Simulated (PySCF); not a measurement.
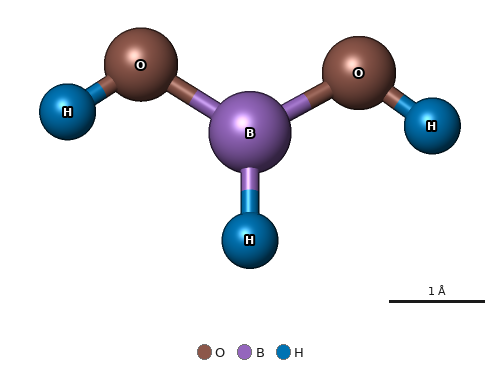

Figure 1. The starting structure (ball-and-stick view, seen at a tilt).

BH3O2: geometry relaxation

BH3O2, SMILES OBO, computed with BP86/def2-SVP, RKS (PySCF 2.14.0).

The geometry comes from this level: PBE0-D4/def2-TZVP symmetrised.

Input (run.py):
```python
# OBO
import numpy
from pyscf import gto, dft, symm
from pyscf.hessian import thermo
from pyscf.geomopt.geometric_solver import kernel as optimise

mol = gto.Mole()
mol.atom = '''
O     -1.876317    -0.642422    -1.013545
B      0.439924     0.401869    -0.675452
O      1.443552     0.247070     1.677994
H     -2.478168    -0.470442    -2.712033
H      1.551650     1.417597    -2.382253
H      3.077417     1.017886     1.791974
'''
mol.unit = 'bohr'
mol.max_memory = 1860
mol.basis = 'def2-svp'
mol.charge = 0
mol.verbose = 3
mol.spin = 0
mol.build()

mf = dft.RKS(mol, xc='bp86')
mf.conv_tol = 1e-10
mf.grids.level = 4
converged, mol_eq = optimise(mf, maxsteps=80)
print('converged:', converged)
print(mol_eq.tostring())

mf.reset(mol_eq)
mol = mol_eq
mf.kernel()
e_final = mf.e_tot
print('E(%s) = %.9f' % ('BP86', e_final))
hess = mf.Hessian().kernel()
modes = thermo.harmonic_analysis(mol, hess)
print('frequencies (1/cm)', numpy.round(modes['freq_wavenumber'], 1))
symm.geom.TOLERANCE = 1e-3  # for the symmetry number
th = thermo.thermo(mf, modes['freq_au'], 298.15, 101325)
thermo.dump_thermo(mol, th)
```

Run on 1 thread of Arm Neoverse V1, 24 GiB of memory available, shared host.

Launch command:
```bash
OMP_NUM_THREADS=1 python run.py
```

Log:
```
[file] SyntaxWarning: invalid escape sequence '\W'
  S = {(paw_set(r)[0], bool(re.search(r"spin_orbit\W+true|paw_fr", str((r.get("files") or {}).get("input") or "")) or re.search("(?i)spin.orbit\W+(value\W+)?(true|yes)|value\W+spin-orbit", json.dumps(r.get("inputs"), default=str)))) for r in records}

#|     Arguments passed to driver run_optimizer():      |#
customengine              <pyscf.geomopt.geometric_solver.PySCFEngine object>
maxiter                   80
----------------------------------------------------------
Custom engine selected.
Bonds will be generated from interatomic distances less than 1.20 times sum of covalent radii
18 internal coordinates being used (instead of 18 Cartesians)
Internal coordinate system (atoms numbered from 1):
Distance 1-2
Distance 1-4
Distance 2-3
Distance 2-5
Distance 3-6
Angle 2-1-4
Angle 1-2-5
Angle 3-2-5
Angle 2-3-6
Out-of-Plane 2-1-3-5
Dihedral 4-1-2-3
Dihedral 4-1-2-5
Dihedral 1-2-3-6
Dihedral 5-2-3-6
Translation-X 1-6
Translation-Y 1-6
Translation-Z 1-6
Rotation-A 1-6
Rotation-B 1-6
Rotation-C 1-6
<class 'geometric.internal.Distance'> : 5
<class 'geometric.internal.Angle'> : 4
<class 'geometric.internal.OutOfPlane'> : 1
<class 'geometric.internal.Dihedral'> : 4
<class 'geometric.internal.TranslationX'> : 1
<class 'geometric.internal.TranslationY'> : 1
<class 'geometric.internal.TranslationZ'> : 1
<class 'geometric.internal.RotationA'> : 1
<class 'geometric.internal.RotationB'> : 1
<class 'geometric.internal.RotationC'> : 1
> ===== Optimization Info: ====
> Job type: Energy minimization
> Maximum number of optimization cycles: 80
> Initial / maximum trust radius (Angstrom): 0.100 / 0.300
> Convergence Criteria:
> Will converge when all 5 criteria are reached:
>  |Delta-E| < 1.00e-06
>  RMS-Grad  < 3.00e-04
>  Max-Grad  < 4.50e-04
>  RMS-Disp  < 1.20e-03
>  Max-Disp  < 1.80e-03
> === End Optimization Info ===

Geometry optimization cycle 1
Cartesian coordinates (Angstrom)
 Atom        New coordinates             dX        dY        dZ
   O  -0.992904  -0.339955  -0.536345    0.000000  0.000000  0.000000
   B   0.232798   0.212660  -0.357434    0.000000 -0.000000  0.000000
   O   0.763895   0.130744   0.887956    0.000000  0.000000  0.000000
   H  -1.311390  -0.248947  -1.435146    0.000000  0.000000  0.000000
   H   0.821098   0.750160  -1.260634    0.000000  0.000000  0.000000
   H   1.628499   0.538642   0.948272    0.000000  0.000000  0.000000
converged SCF energy = -177.062686821757
--------------- RKS_Scanner gradients ---------------
         x                y                z
0 O     0.0044953899     0.0055858109    -0.0122743133
1 B    -0.0007607759    -0.0006979153     0.0011495596
2 O     0.0090871520     0.0068132042    -0.0085627786
3 H     0.0044606160    -0.0014255769     0.0131384041
4 H    -0.0047032881    -0.0042952243     0.0072261279
5 H    -0.0125772442    -0.0059906863    -0.0006742914
----------------------------------------------
cycle 1: E = -177.062686822  dE = -177.063  norm(grad) = 0.02981
Step    0 : Gradient = 1.217e-02/1.422e-02 (rms/max) Energy = -177.0626868218
Hessian Eigenvalues: 2.30000e-02 2.30000e-02 2.79022e-02 ... 5.36882e-01 5.59290e-01 5.59291e-01

Geometry optimization cycle 2
Cartesian coordinates (Angstrom)
 Atom        New coordinates             dX        dY        dZ
   O  -1.000838  -0.344807  -0.532536   -0.007933 -0.004852  0.003809
   B   0.233753   0.213736  -0.358959    0.000956  0.001076 -0.001525
   O   0.762911   0.127815   0.897601   -0.000984 -0.002929  0.009645
   H  -1.325872  -0.253894  -1.443084   -0.014482 -0.004947 -0.007938
   H   0.832344   0.760501  -1.277867    0.011246  0.010341 -0.017233
   H   1.639579   0.540612   0.961342    0.011080  0.001970  0.013070
converged SCF energy = -177.063441475386
--------------- RKS_Scanner gradients ---------------
         x                y                z
0 O     0.0013680214     0.0008960288    -0.0008283799
1 B    -0.0006736616    -0.0006053120     0.0010250576
2 O     0.0002911177     0.0006052437    -0.0017065293
3 H    -0.0003316639    -0.0004079785     0.0008870346
4 H     0.0000007184    -0.0000012895     0.0000001124
5 H    -0.0006520907    -0.0004951126     0.0006242997
----------------------------------------------
cycle 2: E = -177.063441475  dE = -0.000754654  norm(grad) = 0.00327387
Step    1 : Displace = 1.490e-02/2.297e-02 (rms/max) Trust = 1.000e-01 (=) Grad = 1.337e-03/1.834e-03 (rms/max) E (change) = -177.0634414754 (-7.547e-04) Quality = 1.040
Hessian Eigenvalues: 2.30000e-02 2.30000e-02 2.79022e-02 ... 5.36870e-01 5.56789e-01 5.59291e-01

Geometry optimization cycle 3
Cartesian coordinates (Angstrom)
 Atom        New coordinates             dX        dY        dZ
   O  -1.006412  -0.346834  -0.534894   -0.005574 -0.002027 -0.002358
   B   0.229371   0.209766  -0.352252   -0.004382 -0.003970  0.006707
   O   0.766454   0.128295   0.902833    0.003544  0.000480  0.005233
   H  -1.319343  -0.248686  -1.450124    0.006529  0.005208 -0.007040
   H   0.828275   0.756838  -1.271563   -0.004069 -0.003663  0.006304
   H   1.643365   0.545167   0.952385    0.003786  0.004555 -0.008957
converged SCF energy = -177.063450653132
--------------- RKS_Scanner gradients ---------------
         x                y                z
0 O     0.0001442000     0.0003927342    -0.0011717330
1 B    -0.0009407903    -0.0008717228     0.0014505815
2 O     0.0009572760     0.0006095278    -0.0005179082
3 H    -0.0004277939    -0.0001690346    -0.0001478787
4 H     0.0000082426     0.0000128031    -0.0000155045
5 H     0.0002592510     0.0000133558     0.0004056910
----------------------------------------------
cycle 3: E = -177.063450653  dE = -9.17775e-06  norm(grad) = 0.0027054
Step    2 : Displace = 8.804e-03/1.079e-02 (rms/max) Trust = 1.414e-01 (+) Grad = 1.104e-03/1.936e-03 (rms/max) E (change) = -177.0634506531 (-9.178e-06) Quality = 0.406
Hessian Eigenvalues: 2.30000e-02 2.30000e-02 2.79022e-02 ... 5.56351e-01 5.59290e-01 6.16079e-01

Geometry optimization cycle 4
Cartesian coordinates (Angstrom)
 Atom        New coordinates             dX        dY        dZ
   O  -1.005432  -0.347483  -0.530382    0.000979 -0.000649  0.004512
   B   0.231135   0.211537  -0.355013    0.001764  0.001771 -0.002761
   O   0.762069   0.126291   0.903244   -0.004385 -0.002005  0.000411
   H  -1.315630  -0.247705  -1.446910    0.003713  0.000981  0.003214
   H   0.830186   0.758657  -1.274407    0.001911  0.001819 -0.002845
   H   1.639248   0.544161   0.949644   -0.004117 -0.001006 -0.002741
converged SCF energy = -177.063462247116
--------------- RKS_Scanner gradients ---------------
         x                y                z
0 O    -0.0002674672    -0.0003787114     0.0009032067
1 B     0.0003430282     0.0002984487    -0.0005189386
2 O    -0.0006868507    -0.0004926189     0.0005617885
3 H     0.0001067792     0.0001696338    -0.0004244683
4 H     0.0001745216     0.0001658761    -0.0002721449
5 H     0.0003320907     0.0002282583    -0.0002472749
----------------------------------------------
cycle 4: E = -177.063462247  dE = -1.1594e-05  norm(grad) = 0.0017643
Step    3 : Displace = 4.553e-03/5.029e-03 (rms/max) Trust = 1.414e-01 (=) Grad = 7.203e-04/1.015e-03 (rms/max) E (change) = -177.0634622471 (-1.159e-05) Quality = 0.544
Hessian Eigenvalues: 2.30000e-02 2.30000e-02 2.79025e-02 ... 5.52905e-01 5.59291e-01 6.20820e-01

Geometry optimization cycle 5
Cartesian coordinates (Angstrom)
 Atom        New coordinates             dX        dY        dZ
   O  -1.004926  -0.346783  -0.531890    0.000506  0.000700 -0.001508
   B   0.231096   0.211645  -0.355008   -0.000039  0.000108  0.000005
   O   0.763134   0.127161   0.902248    0.001065  0.000870 -0.000996
   H  -1.317656  -0.248679  -1.447135   -0.002026 -0.000974 -0.000225
   H   0.829871   0.758382  -1.273895   -0.000315 -0.000275  0.000512
   H   1.640013   0.543974   0.951790    0.000765 -0.000187  0.002147
converged SCF energy = -177.063466161735
--------------- RKS_Scanner gradients ---------------
         x                y                z
0 O     0.0000368827     0.0000149830    -0.0000061381
1 B    -0.0000217184    -0.0000092750     0.0000263101
2 O    -0.0000024181     0.0000025219    -0.0000388061
3 H    -0.0000051727    -0.0000086034     0.0000184174
4 H     0.0000039775     0.0000020016    -0.0000065698
5 H    -0.0000097661    -0.0000113725     0.0000091558
----------------------------------------------
cycle 5: E = -177.063466162  dE = -3.91462e-06  norm(grad) = 7.21253e-05
Step    4 : Displace = 1.667e-03/2.286e-03 (rms/max) Trust = 1.414e-01 (=) Grad = 2.945e-05/4.028e-05 (rms/max) E (change) = -177.0634661617 (-3.915e-06) Quality = 0.961
Hessian Eigenvalues: 2.30000e-02 2.30002e-02 2.79100e-02 ... 5.53839e-01 5.59291e-01 6.04514e-01

Geometry optimization cycle 6
Cartesian coordinates (Angstrom)
 Atom        New coordinates             dX        dY        dZ
   O  -1.005026  -0.346738  -0.531988   -0.000100  0.000045 -0.000098
   B   0.231051   0.211627  -0.354953   -0.000045 -0.000018  0.000055
   O   0.763083   0.127274   0.902359   -0.000051  0.000113  0.000111
   H  -1.317474  -0.248461  -1.447335    0.000182  0.000218 -0.000201
   H   0.829845   0.758408  -1.273790   -0.000027  0.000026  0.000105
   H   1.639941   0.544210   0.951666   -0.000072  0.000237 -0.000124
converged SCF energy = -177.063466167996
--------------- RKS_Scanner gradients ---------------
         x                y                z
0 O     0.0000011007     0.0000001347     0.0000026820
1 B    -0.0000002042    -0.0000121795     0.0000037344
2 O    -0.0000001122    -0.0000015262    -0.0000008206
3 H    -0.0000023143    -0.0000004545    -0.0000009869
4 H    -0.0000008311     0.0000047699    -0.0000017022
5 H     0.0000041199    -0.0000005608    -0.0000004955
----------------------------------------------
cycle 6: E = -177.063466168  dE = -6.26139e-09  norm(grad) = 1.49725e-05
```

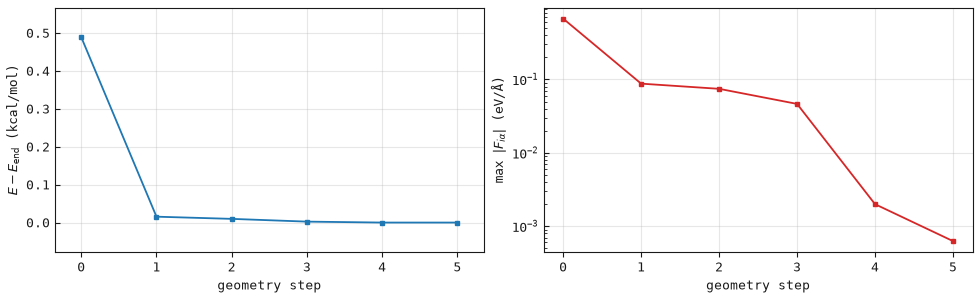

Figure 2. Progress of the relaxation, step by step (steps are counted from 0).

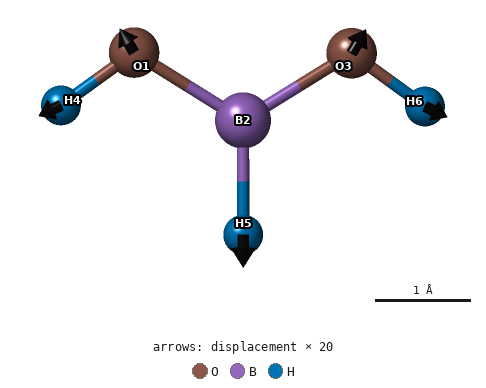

Figure 3. The starting structure with the displacements as black arrows, magnified 20 times (ball-and-stick view, seen at a tilt). The two geometries are laid on each other by the best rigid fit. Over 5 geometry steps the energy falls by 0.49 kcal/mol. Largest force component: 0.68 eV/Å at the start, 0.00063 eV/Å at the end. H5 moves most after the best rigid fit: 0.018 Å. By element the largest moves are H 0.018 Å, O 0.015 Å, B 0.003 Å. Among the contacts that change: B2–H5 1.204 → 1.225 Å, O1–H4 0.958 → 0.972 Å, B2–O3 1.356 → 1.368 Å. (Atoms are counted from 1 in the order of the input.)

```
Step    5 : Displace = 1.599e-04/2.113e-04 (rms/max) Trust = 2.000e-01 (+) Grad = 6.112e-06/1.274e-05 (rms/max) E (change) = -177.0634661680 (-6.261e-09) Quality = 0.470
Hessian Eigenvalues: 2.30000e-02 2.30002e-02 2.79100e-02 ... 5.53839e-01 5.59291e-01 6.04514e-01
Converged! =D

converged: True
O          -1.00502615       -0.34673765       -0.53198768
B           0.23105094        0.21162689       -0.35495270
O           0.76308301        0.12727361        0.90235928
H          -1.31747397       -0.24846080       -1.44733548
H           0.82984475        0.75840769       -1.27379047
H           1.63994129        0.54421041        0.95166603
converged SCF energy = -177.063466168003
E(BP86) = -177.063466168
frequencies (1/cm) [ 481.5  494.5  556.4  915.6  928.2  970.3 1091.5 1212.2 1471.1 2493.1
 3775.  3776.6]
temperature 298.1500 [K]
pressure 101325.00 [Pa]
Rotational constants [GHz] 67.38133 9.93106 8.65538
Symmetry number 2
Zero-point energy (ZPE) 0.04139 [Eh]   108657.436 [J/mol]
                           tot       elec      trans        rot        vib
Entropy [J/mol/K]       250.820      0.000    156.450     84.380      9.991
Cv [J/mol/K]             48.376      0.000     12.472     12.472     23.432
Cp [J/mol/K]             56.690      0.000     20.786     12.472     23.432
Internal energy [J/mol]                      3718.434   3718.434 110862.923
Internal energy [Eh]   -177.01841  -177.06347
Enthalpy [J/mol]                             6197.391   3718.434 110862.923
Enthalpy [Eh]          -177.01746
Gibbs free energy [J/mol]                  -40448.123 -21439.431 107884.240
Gibbs free energy [Eh] -177.04595
```

Trajectory as extended XYZ (Å, eV, eV/Å), 6 frames, from step=0 to step=5:
```
6
Properties=species:S:1:pos:R:3:forces:R:3 step=0 energy=-4818.12116
O    -0.9929   -0.3400   -0.5363   -0.2312  -0.2872   0.6312
B     0.2328    0.2127   -0.3574    0.0391   0.0359  -0.0591
O     0.7639    0.1307    0.8880   -0.4673  -0.3503   0.4403
H    -1.3114   -0.2489   -1.4351   -0.2294   0.0733  -0.6756
H     0.8211    0.7502   -1.2606    0.2419   0.2209  -0.3716
H     1.6285    0.5386    0.9483    0.6467   0.3081   0.0347
6
Properties=species:S:1:pos:R:3:forces:R:3 step=1 energy=-4818.14170
O    -1.0008   -0.3448   -0.5325   -0.0703  -0.0461   0.0426
B     0.2338    0.2137   -0.3590    0.0346   0.0311  -0.0527
O     0.7629    0.1278    0.8976   -0.0150  -0.0311   0.0878
H    -1.3259   -0.2539   -1.4431    0.0171   0.0210  -0.0456
H     0.8323    0.7605   -1.2779    0.0000   0.0001   0.0000
H     1.6396    0.5406    0.9613    0.0335   0.0255  -0.0321
6
Properties=species:S:1:pos:R:3:forces:R:3 step=2 energy=-4818.14195
O    -1.0064   -0.3468   -0.5349   -0.0074  -0.0202   0.0603
B     0.2294    0.2098   -0.3523    0.0484   0.0448  -0.0746
O     0.7665    0.1283    0.9028   -0.0492  -0.0313   0.0266
H    -1.3193   -0.2487   -1.4501    0.0220   0.0087   0.0076
H     0.8283    0.7568   -1.2716   -0.0004  -0.0007   0.0008
H     1.6434    0.5452    0.9524   -0.0133  -0.0007  -0.0209
6
Properties=species:S:1:pos:R:3:forces:R:3 step=3 energy=-4818.14226
O    -1.0054   -0.3475   -0.5304    0.0138   0.0195  -0.0464
B     0.2311    0.2115   -0.3550   -0.0176  -0.0153   0.0267
O     0.7621    0.1263    0.9032    0.0353   0.0253  -0.0289
H    -1.3156   -0.2477   -1.4469   -0.0055  -0.0087   0.0218
H     0.8302    0.7587   -1.2744   -0.0090  -0.0085   0.0140
H     1.6392    0.5442    0.9496   -0.0171  -0.0117   0.0127
6
Properties=species:S:1:pos:R:3:forces:R:3 step=4 energy=-4818.14237
O    -1.0049   -0.3468   -0.5319   -0.0019  -0.0008   0.0003
B     0.2311    0.2116   -0.3550    0.0011   0.0005  -0.0014
O     0.7631    0.1272    0.9022    0.0001  -0.0001   0.0020
H    -1.3177   -0.2487   -1.4471    0.0003   0.0004  -0.0009
H     0.8299    0.7584   -1.2739   -0.0002  -0.0001   0.0003
H     1.6400    0.5440    0.9518    0.0005   0.0006  -0.0005
6
Properties=species:S:1:pos:R:3:forces:R:3 step=5 energy=-4818.14237
O    -1.0050   -0.3467   -0.5320   -0.0001   0.0000  -0.0001
B     0.2311    0.2116   -0.3550    0.0000   0.0006  -0.0002
O     0.7631    0.1273    0.9024    0.0000   0.0001   0.0000
H    -1.3175   -0.2485   -1.4473    0.0001   0.0000   0.0001
H     0.8298    0.7584   -1.2738    0.0000  -0.0002   0.0001
H     1.6399    0.5442    0.9517   -0.0002   0.0000   0.0000
```

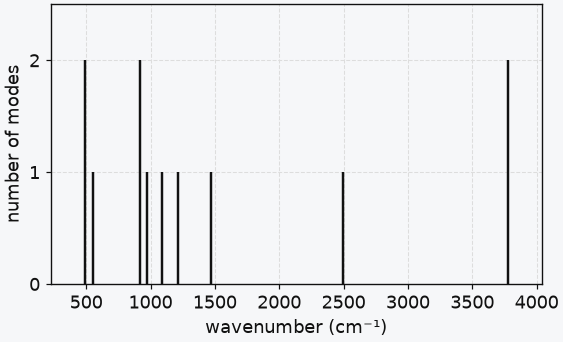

Figure 4. Harmonic vibrational wavenumbers from the force constants; neighbouring modes closer than 15 cm⁻¹ are counted in one stick. 12 modes from 482 to 3777 cm⁻¹, none imaginary.

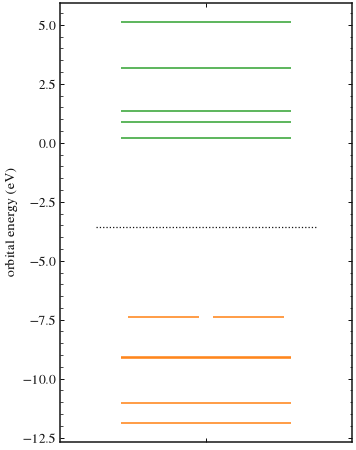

Figure 5. Orbital energies near the frontier; the dotted line parts filled from empty levels, and levels within 0.02 eV of each other stand side by side. Highest filled −7.37 eV, lowest empty 0.22 eV, 7.59 eV apart.

Key numbers:

| quantity | value |
| --- | --- |
| outcome | converged |
| total energy | −177.063466 hartree |
| basis functions | 57 |
| HOMO | −7.37 eV |
| LUMO | 0.22 eV |
| zero-point energy | 0.041385 hartree |
| dipole moment | 2.06 D |
| wavenumbers, lowest and highest | 482 and 3777 cm⁻¹ |
| wall time | 86 s |
| peak memory | 0.82 GiB |
